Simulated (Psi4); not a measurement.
**SbClF (SMILES [F][Sb][Cl]) at UBP86/def2-SVPD (core potential, sweep point 2)**

Aim: the vertical ionisation energy of SbClF at UBP86/def2-SVPD (core potential, sweep point 2), from 2 runs. 

The calculation is run with Psi4 1.11.

## 1. Starting point

SbClF: 3 atoms, total charge 0, spin state doublet. SMILES: `[F][Sb][Cl]`. The shape is that of a PBE0-D4/def2-TZVP optimisation.

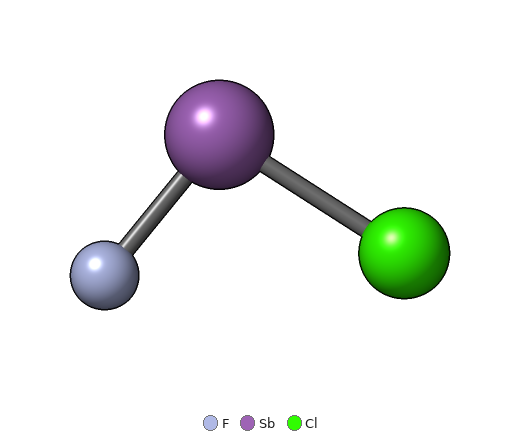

The structure, seen from a chosen angle (fluorine light blue, antimony purple, chlorine green).

## 2. The energy at UBP86/def2-SVPD (core potential, sweep point 2)

Input file clfsb.inp:

```
memory 1600 MB

molecule {
  0 2
  F     -0.878700     1.231800    -0.347600
  Sb    -0.600900    -0.658300    -0.367200
  Cl     1.468700    -0.638200     0.701500
  units angstrom
  symmetry c1
}

set basis def2-SVPD
set reference uks
set puream true
set scf_type pk
set dft_radial_points 99
set dft_spherical_points 590
set maxiter 150

energy_value = energy("bp86")
```

Command:

```console
$ psi4 -n 1 clfsb.inp clfsb.out
```

clfsb.out:

```text
[...]
    !!!  WARNING: ECP capability is in beta. Please check occupations closely.  !!!
[...]
  Running in c1 symmetry.
[...]
  Nuclear repulsion =  171.629092797369196
[...]
  Multiplicity = 2
[...]
  Nalpha       = 25
  Nbeta        = 24
[...]
    Number of basis functions: 82
[...]
   @UKS iter   1:  -799.75708107269111   -7.93424e-01   1.14925e-02 DIIS/ADIIS
[...]
   @UKS iter  10:  -800.30177132568940   -4.04361e-08   7.04155e-07 DIIS
[...]
   @S^2 Observed:                7.518369218E-01
[...]
    Orbital Energies [Eh]
    ---------------------
    Alpha Occupied:
       1A   -100.720417     2A    -24.287834     3A     -9.202012
       4A     -7.030049     5A     -7.023497     6A     -7.023015
       7A     -5.567849     8A     -3.838434     9A     -3.835303
      10A     -3.831129    11A     -1.284215    12A     -1.277345
      13A     -1.273635    14A     -1.272108    15A     -1.271069
      16A     -1.039447    17A     -0.761369    18A     -0.539057
      19A     -0.398893    20A     -0.373227    21A     -0.371700
      22A     -0.320982    23A     -0.313469    24A     -0.302168
      25A     -0.194353
    Alpha Virtual:
[...]
  @UKS Final Energy:  -800.30177132568940
   => Energetics <=
    Nuclear Repulsion Energy =            171.6290927973691964
    One-Electron Energy =               -1536.2674856115413604
    Two-Electron Energy =                 622.5910568603998172
    DFT Exchange-Correlation Energy =     -58.2544353719170331
    Empirical Dispersion Energy =           0.0000000000000000
    VV10 Nonlocal Energy =                  0.0000000000000000
    Total Energy =                       -800.3017713256894012
[...]
 Multipole Moments:
 ------------------------------------------------------------------------------------
     Multipole            Electronic (a.u.)      Nuclear  (a.u.)        Total (a.u.)
 ------------------------------------------------------------------------------------
 L = 1.  Multiply by 2.5417464519 to convert [e a0] to [Debye]
 Dipole X            :        -30.6817232           30.0452313           -0.6364920
 Dipole Y            :        -14.2990381           13.4444809           -0.8545571
 Dipole Z            :         -0.0000002           -0.0000000           -0.0000002
 Magnitude           :                                                    1.0655468
[...]
```

Wall time 5.4 s (1 thread of Intel Xeon 6975P-C (Granite Rapids), shared host); peak memory 0.64 GiB.

## 3. The singlet cation

Input file calc.in:

```
memory 1.6 GB

molecule {
  1 1
  F     -0.878700     1.231800    -0.347600
  Sb    -0.600900    -0.658300    -0.367200
  Cl     1.468700    -0.638200     0.701500
  symmetry c1
}

set basis def2-SVPD
set puream true
set scf_type pk
set dft_radial_points 99
set dft_spherical_points 590

E = energy('bp86')
```

Command:

```console
$ psi4 calc.in calc.out -n 1
```

calc.out:

```text
[...]
    !!!  WARNING: ECP capability is in beta. Please check occupations closely.  !!!
[...]
  Running in c1 symmetry.
[...]
  Nuclear repulsion =  171.629092797369196
[...]
  Multiplicity = 1
[...]
  Nalpha       = 24
  Nbeta        = 24
[...]
    Number of basis functions: 82
[...]
   @RKS iter   1:  -799.43180311999004   -4.68146e-01   1.18348e-02 ADIIS/DIIS
[...]
   @RKS iter  10:  -799.99049137563054   -4.94373e-08   5.95764e-07 DIIS
[...]
    Orbital Energies [Eh]
    ---------------------
    Doubly Occupied:
       1A   -100.965264     2A    -24.530106     3A     -9.444935
       4A     -7.273098     5A     -7.268121     6A     -7.264488
       7A     -5.853776     8A     -4.125501     9A     -4.119996
      10A     -4.116898    11A     -1.564992    12A     -1.560901
      13A     -1.559362    14A     -1.558437    15A     -1.553869
      16A     -1.275140    17A     -0.995537    18A     -0.786157
      19A     -0.632389    20A     -0.604134    21A     -0.602911
      22A     -0.554051    23A     -0.541532    24A     -0.525169
[...]
  @RKS Final Energy:  -799.99049137563054
   => Energetics <=
    Nuclear Repulsion Energy =            171.6290927973691964
    One-Electron Energy =               -1523.7446159092805829
    Two-Electron Energy =                 610.0601326233429518
    DFT Exchange-Correlation Energy =     -57.9351008870620845
    Empirical Dispersion Energy =           0.0000000000000000
    VV10 Nonlocal Energy =                  0.0000000000000000
    Total Energy =                       -799.9904913756305405
[...]
 Multipole Moments:
 ------------------------------------------------------------------------------------
     Multipole            Electronic (a.u.)      Nuclear  (a.u.)        Total (a.u.)
 ------------------------------------------------------------------------------------
 L = 1.  Multiply by 2.5417464519 to convert [e a0] to [Debye]
 Dipole X            :        -30.5351139           30.0452313           -0.4898827
 Dipole Y            :        -14.4852620           13.4444809           -1.0407810
 Dipole Z            :          0.0000001           -0.0000000            0.0000001
 Magnitude           :                                                    1.1503087
[...]
```

Wall time 4.5 s (1 thread of Intel Xeon 6975P-C (Granite Rapids), shared host); peak memory 0.64 GiB.

## 4. Results

Level: UBP86/def2-SVPD (core potential, sweep point 2).

| quantity | value |
| --- | --- |
| doublet SbClF: total energy | -800.30177 Eh |
| doublet SbClF: dipole moment | 2.71 D |
| doublet SbClF: HOMO energy (highest over α and β) | -5.29 eV |
| doublet SbClF: LUMO energy (lowest over α and β) | -4.19 eV |
| doublet SbClF: ⟨S²⟩ | 0.752 |
| singlet cation: total energy | -799.99049 Eh |
| singlet cation: HOMO energy | -14.29 eV |
| singlet cation: LUMO energy | -11.62 eV |
| singlet cation: HOMO–LUMO gap | 2.67 eV |
| vertical ionisation energy (to the singlet cation) | 8.470 eV |

**Reading.** The vertical ionisation energy comes to 8.47 eV (195 kcal/mol). Only the singlet of the ionised species was computed; a triplet could lie lower.
